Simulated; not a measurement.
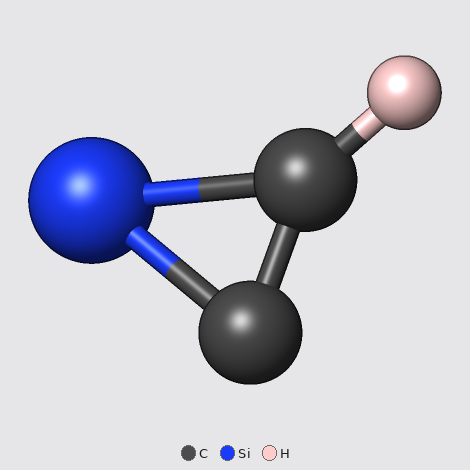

The species is neutral and a spin doublet. Computed geometry: PBE0-D4/def2-TZVP optimisation. No frequency run is at hand to confirm it as a minimum. Properties computed with UKS PBE0-D4/def2-TZVP.

What is the dipole moment?

1.64 D.

What is the ⟨S²⟩ of the determinant?

0.759.

Time and hardware: the PBE0-D4/def2-TZVP run behind this (4 atoms in its input) took 13 s (wall time) on 2 threads of Arm Neoverse V1. The host was shared with other jobs. The program was a development build.
